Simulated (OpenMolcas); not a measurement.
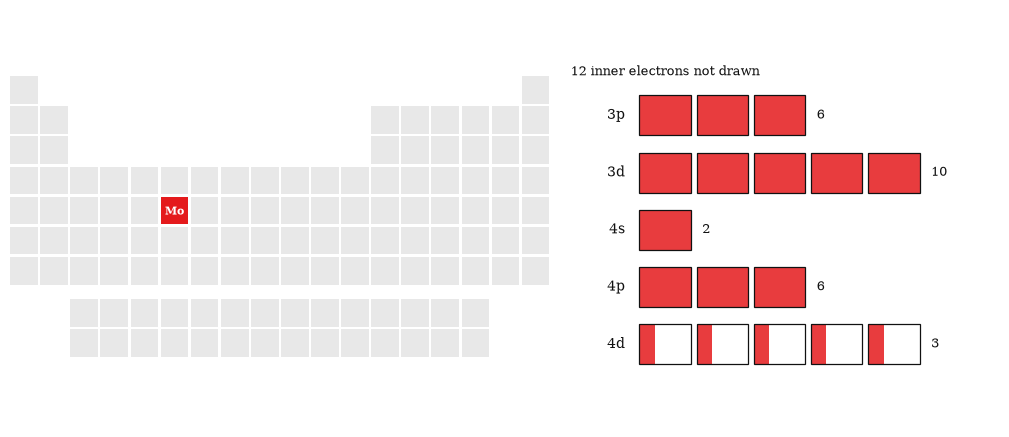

Fig. 1: Left, the place of molybdenum in the periodic table; right, the outer shells of the leading configuration of the lowest level: a box for each of the 2l + 1 orbitals, shaded by the share of the shell that is filled, with the electron count at the right.

**Multiconfigurational calculation for Mo³⁺ complex**

System: Mo³⁺ with 6 ligands (F and H2O; tetragonal octahedron, 2.13 Å), neutralised by 6 outer point charges of +0.17 e, whose field is part of the energies.
Method: state-averaged SS-CASPT2, IPEA shift 0.25, imaginary shift 0.1 hartree, closed shells 4s 4p of the metal and the valence shells of the ligands correlated, active space 3 electrons in the shell 4d, basis ANO-RCC-VDZP on the metal and ANO-RCC-VDZP on the ligands, DKH2 scalar Hamiltonian, spin-orbit coupling by RASSI with atomic mean-field integrals (OpenMolcas).

The input:
```
&GATEWAY
Coord
11

Mo 0.0 0.0 0.0
F 2.130000 0.000000 0.000000
F 0.000000 2.130000 0.000000
F -2.130000 0.000000 0.000000
F 0.000000 -2.130000 0.000000
O 0.000000 0.000000 2.183250
H 0.779741 0.000000 2.760228
H -0.779741 0.000000 2.760228
O 0.000000 0.000000 -2.183250
H 0.779741 0.000000 -2.760228
H -0.779741 0.000000 -2.760228
Basis=Mo.ANO-RCC-VDZP,F.ANO-RCC-VDZP,H.ANO-RCC-VDZP,O.ANO-RCC-VDZP
Group=XYZ
NoMove
AngMom=0.0 0.0 0.0
AMFI
RICD
XField
3 Angstrom 0
5.330000 0.000000 0.000000 0.166667
0.000000 5.330000 0.000000 0.166667
0.000000 0.000000 6.383250 0.166667
&SEWARD
&RASSCF
FileOrb=start.orb
Symmetry=1
Spin=4
nActEl=3 0 0
Inactive=24 24
Ras2=5 0
CIRoot=10 10 1
SDav=10
CIMx=300
Iter=150 100
PrWF=0.3
OrbListing=Nothing
MaxOrb=0
LevShft=1.0
>>> COPY $Project.JobIph JOB001
&RASSCF
FileOrb=start.orb
Symmetry=1
Spin=2
nActEl=3 0 0
Inactive=24 24
Ras2=5 0
CIRoot=40 40 1
SDav=40
CIMx=300
Iter=150 100
PrWF=0.3
OrbListing=Nothing
MaxOrb=0
LevShft=1.0
>>> COPY $Project.JobIph JOB002
&RASSI
NrOfJobIphs=2 10 40
1 2 3 4 5 6 7 8 9 10
1 2 3 4 5 6 7 8 9 10 11 12 13 14 15 16 17 18 19 20 21 22 23 24 25 26 27
28 29 30 31 32 33 34 35 36 37 38 39 40
IphNames
JOB001
JOB002
EJob
SpinOrbit
DIPRint=1.0
SOCoupling=1000.0
Subsets=2
Property=9
'ANGMOM' 1 'ANGMOM' 2 'ANGMOM' 3 'MLTPL  1' 1 'MLTPL  1' 2 'MLTPL  1' 3
'AMFI' 1 'AMFI' 2 'AMFI' 3
SOProperty=3
'ANGMOM' 1 'ANGMOM' 2 'ANGMOM' 3
>>> COPY JOB001 $Project.JobIph
&CASPT2
Multistate=10 1 2 3 4 5 6 7 8 9 10
NoMult
Frozen=11 9
IPEA=0.25
Imaginary=0.1
MaxIter=60
WThr=0.0 0.3 0.05
PrWF=0.5
NoMix
>>> COPY JOB002 $Project.JobIph
&CASPT2
Multistate=40 1 2 3 4 5 6 7 8 9 10 11 12 13 14 15 16 17 18 19 20 21 22
23 24 25 26 27 28 29 30 31 32 33 34 35 36 37 38 39 40
NoMult
Frozen=11 9
IPEA=0.25
Imaginary=0.1
MaxIter=60
WThr=0.0 0.3 0.05
PrWF=0.5
NoMix
```

The file start.orb holds starting orbitals from an earlier step. A driver script formed the levels outside the program, from RASSI's spin-orbit matrix and the CASPT2 energies (for multi-state variants, the effective Hamiltonian), averaged over the components of each term or state. The log and the time are those of the CASPT2 step.

Hardware: 1 thread of AMD EPYC (Zen 5), 16 GiB of memory available, shared host.

Launched with:
```bash
OMP_NUM_THREADS=1 MOLCAS_MEM=2457 MOLCAS_PROJECT=a pymolcas a.inp > a.log  # once for each step of the input, in one work folder
```

Log (extracts):
```
--- CASPT2 ---
Orbital specifications:
      -----------------------

      Symmetry species                           1   2
                                                ag  au
      Frozen orbitals                           11   9
      Inactive orbitals                         13  15
      Active orbitals                            5   0
      Secondary orbitals                        44  50
      Deleted orbitals                           0   0
      Number of basis functions                 73  74
Type of calculation                        SS-CASPT2
      Fock operator                              state-specific
      IPEA shift                                 0.25
      Real shift                                 0.00
      Imaginary shift                            0.10
      The input orbitals will be transformed to quasi-canonical
Reference energy:       -4596.5086062479
      E2 (Non-variational):      -1.5895456209
      Shift correction:          -0.0013341136
      E2 (Variational):          -1.5908797345
      Total energy:           -4598.0994859824
      Residual norm:              0.0000001499
      Reference weight:           0.70462
      Contributions to the CASPT2 correlation energy
      Active & Virtual Only:         -0.0144893976
      One Inactive Excited:          -0.1362886889
      Two Inactive Excited:          -1.4387675344
Reference energy:       -4596.4312712162
      E2 (Non-variational):      -1.5899594159
      Shift correction:          -0.0013453024
      E2 (Variational):          -1.5913047183
      Total energy:           -4598.0225759344
      Residual norm:              0.0000002899
      Reference weight:           0.70408
      Contributions to the CASPT2 correlation energy
      Active & Virtual Only:         -0.0147591874
      One Inactive Excited:          -0.1421093977
      Two Inactive Excited:          -1.4330908308
::    CASPT2 Root  1     Total energy:  -4598.09948598
::    CASPT2 Root  2     Total energy:  -4598.02257593
::    CASPT2 Root  3     Total energy:  -4598.01133000
::    CASPT2 Root  4     Total energy:  -4598.01800379
::    CASPT2 Root  5     Total energy:  -4598.00174620
::    CASPT2 Root  6     Total energy:  -4597.96239670
::    CASPT2 Root  7     Total energy:  -4597.95424338
::    CASPT2 Root  8     Total energy:  -4597.91690700
::    CASPT2 Root  9     Total energy:  -4597.90709444
::    CASPT2 Root 10     Total energy:  -4597.88935134
--- CASPT2 ---
Orbital specifications:
      -----------------------

      Symmetry species                           1   2
                                                ag  au
      Frozen orbitals                           11   9
      Inactive orbitals                         13  15
      Active orbitals                            5   0
      Secondary orbitals                        44  50
      Deleted orbitals                           0   0
      Number of basis functions                 73  74
Type of calculation                        SS-CASPT2
      Fock operator                              state-specific
      IPEA shift                                 0.25
      Real shift                                 0.00
      Imaginary shift                            0.10
      The input orbitals will be transformed to quasi-canonical
Reference energy:       -4596.4553993241
      E2 (Non-variational):      -1.6034905957
      Shift correction:          -0.0013702797
      E2 (Variational):          -1.6048608754
      Total energy:           -4598.0602601995
      Residual norm:              0.0000000879
      Reference weight:           0.70150
      Contributions to the CASPT2 correlation energy
      Active & Virtual Only:         -0.0193099065
      One Inactive Excited:          -0.1375736974
      Two Inactive Excited:          -1.4466069917
Reference energy:       -4596.4468323578
      E2 (Non-variational):      -1.6029533650
      Shift correction:          -0.0013785489
      E2 (Variational):          -1.6043319139
      Total energy:           -4598.0511642717
      Residual norm:              0.0000000964
      Reference weight:           0.70140
      Contributions to the CASPT2 correlation energy
      Active & Virtual Only:         -0.0190079422
      One Inactive Excited:          -0.1387000355
      Two Inactive Excited:          -1.4452453873
::    CASPT2 Root  1     Total energy:  -4598.06026020
::    CASPT2 Root  2     Total energy:  -4598.05116427
::    CASPT2 Root  3     Total energy:  -4598.04836698
::    CASPT2 Root  4     Total energy:  -4598.04867756
::    CASPT2 Root  5     Total energy:  -4598.04692149
::    CASPT2 Root  6     Total energy:  -4598.01494481
::    CASPT2 Root  7     Total energy:  -4598.00680369
::    CASPT2 Root  8     Total energy:  -4597.99836766
::    CASPT2 Root  9     Total energy:  -4597.97823437
::    CASPT2 Root 10     Total energy:  -4597.97581231
::    CASPT2 Root 11     Total energy:  -4597.97776474
::    CASPT2 Root 12     Total energy:  -4597.96388462
::    CASPT2 Root 13     Total energy:  -4597.96554512
::    CASPT2 Root 14     Total energy:  -4597.96287129
::    CASPT2 Root 15     Total energy:  -4597.96317420
::    CASPT2 Root 16     Total energy:  -4597.95352233
::    CASPT2 Root 17     Total energy:  -4597.94690704
::    CASPT2 Root 18     Total energy:  -4597.94683186
::    CASPT2 Root 19     Total energy:  -4597.94494213
::    CASPT2 Root 20     Total energy:  -4597.92096952
::    CASPT2 Root 21     Total energy:  -4597.91147380
::    CASPT2 Root 22     Total energy:  -4597.91462018
::    CASPT2 Root 23     Total energy:  -4597.90237589
::    CASPT2 Root 24     Total energy:  -4597.89347347
::    CASPT2 Root 25     Total energy:  -4597.88735774
::    CASPT2 Root 26     Total energy:  -4597.88000702
::    CASPT2 Root 27     Total energy:  -4597.89783600
::    CASPT2 Root 28     Total energy:  -4597.87392058
::    CASPT2 Root 29     Total energy:  -4597.86554406
::    CASPT2 Root 30     Total energy:  -4597.85500465
```

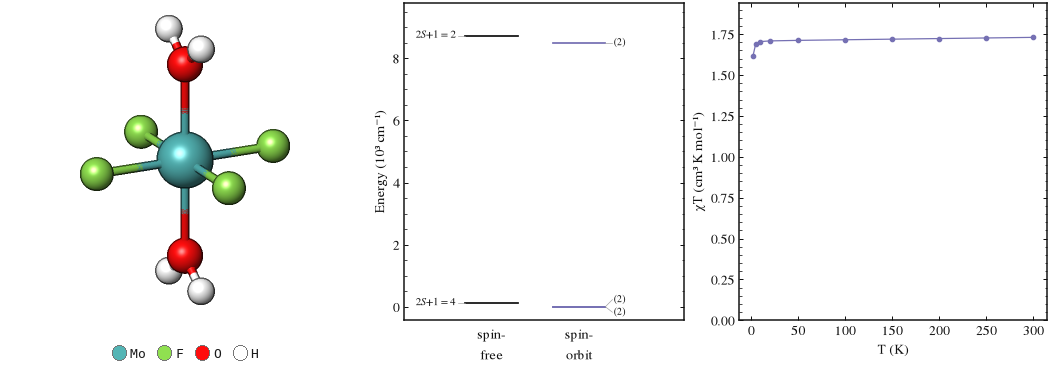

Fig. 2: Mo³⁺ (4d³) with 6 ligands, F⁻ with axial H₂O, at 2.13 Å (arrangement: tetragonal octahedron, Ci), axial distortion 1.025, neutralised by outer point charges of +0.17 e, and its levels and susceptibility. Labels give the representation in O, Td, D4 or D3 as the site allows (double group for half-integer spin) where it could be assigned and, in brackets, the degeneracy; spin-free states, where drawn, share the zero of the spin-orbit levels. Powder susceptibility by Van Vleck's formula. The ground level is a Kramers doublet, 100 % from states of spin multiplicity 4. Its principal g values are 1.61, 2.38 and 4.96, easy-axis. The next level lies at 1.9 cm⁻¹. χT is 1.61 cm³ K mol⁻¹ at 2 K and 1.73 at 300 K, an effective moment of 3.72 μB.

Key numbers:

| quantity | value |
| --- | --- |
| outcome | converged |
| energy of the lowest spin-free term | −4598.09949 hartree |
| energy of the lowest spin-orbit level | −4598.10000 hartree |
| CASPT2 correlation energy | −1.5909 hartree |
| largest spread among components of a term | 0.0 cm⁻¹ |
| lowest reference weight | 0.696 |
| wall time | 84 s |
| peak memory | 0.38 GiB |

Remarks:

To bear in mind: distances are set from ionic radii, not optimised.
